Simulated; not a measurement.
C$_{2}$H$_{2}$F$_{3}$ (SMILES [CH2]C(F)(F)F) (doublet)

The calculation's input:

```
crystal:
  periodic: [false, false, false]
  atoms:
    - {symbol: C, position_ang: [-0.811604, 0.325012, -0.461124]}
    - {symbol: C, position_ang: [0.326033, 1.181309, -0.892226]}
    - {symbol: F, position_ang: [0.106161, 2.494306, -0.603648]}
    - {symbol: F, position_ang: [0.556437, 1.077051, -2.230648]}
    - {symbol: F, position_ang: [1.493671, 0.828137, -0.261211]}
    - {symbol: H, position_ang: [-0.973929, -0.637067, -0.963364]}
    - {symbol: H, position_ang: [-1.359404, 0.588361, 0.452537]}
basis:
  gaussian:
    orbitals: def2-TZVPD
output: {forces: true, orbitals: {seedname: orbitals}}
magnetization:
  spin_polarized: true
  initial_magnetization: 1
hamiltonian:
  xc: {name: PBE0}
```

Command:

```sh
dft run input.yaml --threads 1 --pin off --max-ram 2610MiB --events-out events.jsonl --progress --plain --runs-dir runs
```

Geometry: BLYP-D3(BJ)/def2-SVP.

Theory: isolated molecule in a Gaussian basis; Kohn-Sham density functional theory, functional PBE0.

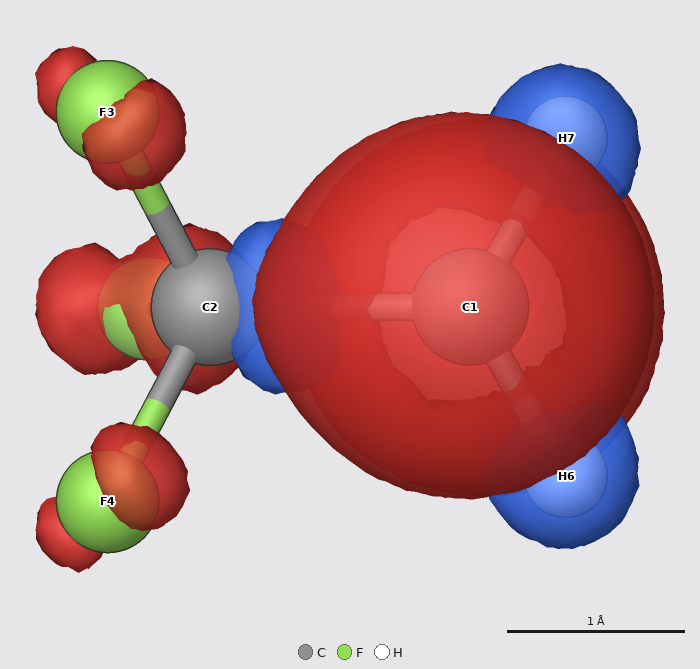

Figure 1. Isosurfaces of the spin density (α minus β) at +0.02 (red) and −0.02 e/Å³ (blue), seen at a tilt.

**Describe the spin distribution.**

The unpaired spin (1 electron) lies mostly on C1 (about 0.8), in electrons by Hirshfeld's partition.

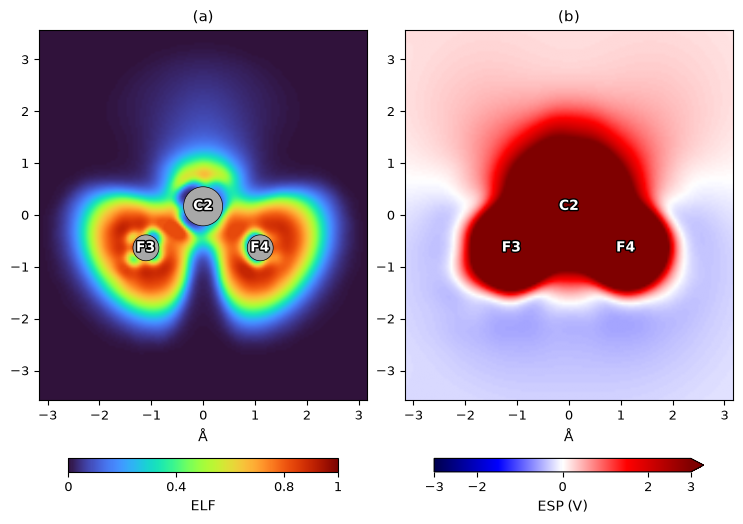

Figure 2. (a) ELF; (b) electrostatic potential on the plane of atoms F3, C2 and F4. Grey discs cover the atomic cores in the ELF map.

**Describe what can be read from this map.**

The plane passes through C and F nuclei. C–F (1.36 Å): the ELF peaks at about 0.85 between the atoms, as expected for a polar covalent bond. The ELF also peaks beside F4 and F3, away from the bonds: non-bonding electrons, paired or unpaired. In this plane, outside the dense part of the molecule, the potential is most negative (−0.5 V) near F3 and F4.

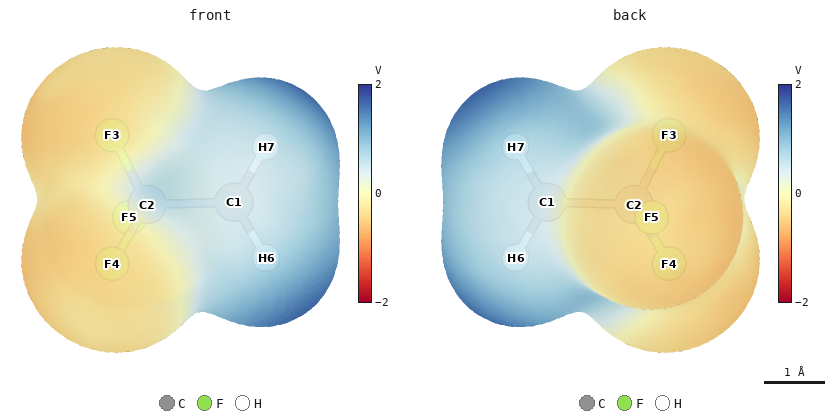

Figure 3. The electrostatic potential painted on the density surface at 0.002 e/bohr³, seen from the front and from behind; red is negative and blue positive.

**Where is the surface potential most negative and most positive?**

The most negative region (about −0.6 V) lies over F3, F4 and F5, the most positive (about +1.6 V) over H6 and H7.

The run behind this (7 atoms in its input) took 13 s (wall time) on one thread of Intel Xeon Platinum 8259CL (Skylake/Cascade Lake). The host was shared, so the time is rough. The program was a development build.
